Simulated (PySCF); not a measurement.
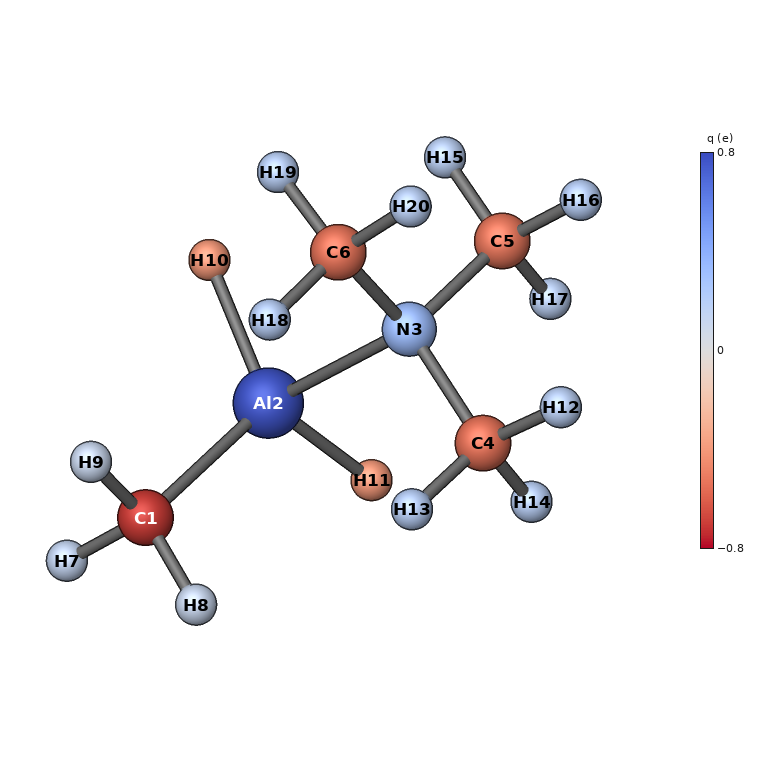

Atoms are coloured by their ESP-fitted charges. Computed geometry: PBE0-D3(BJ)/def2-SVP optimisation. No frequency run is at hand to confirm it as a minimum. Method: PBE0/pcSseg-1 in acetone (IEF-PCM) (PySCF 2.14.0).

Which atom carries the highest charge (most positive or least negative)?

Al2 (0.76 e).

And the lowest?

C1 (−0.70 e).

Give the ESP-fitted charges atom by atom.

| atom | value (e) |
| --- | --- |
| C1 | −0.70 |
| Al2 | 0.76 |
| N3 | 0.32 |
| C4 | −0.53 |
| C5 | −0.52 |
| C6 | −0.53 |
| H7 | 0.14 |
| H8 | 0.11 |
| H9 | 0.11 |
| H10 | −0.40 |
| H11 | −0.40 |
| H12 | 0.18 |
| H13 | 0.19 |
| H14 | 0.18 |
| H15 | 0.17 |
| H16 | 0.19 |
| H17 | 0.17 |
| H18 | 0.19 |
| H19 | 0.18 |
| H20 | 0.18 |

The PBE0/pcSseg-1 NMR shielding run behind this (20 atoms in its input) took 37 s of wall time on one thread of Intel Xeon Platinum 8488C, with a peak memory of 0.93 GiB. The host was shared with other jobs, which can slow a run.
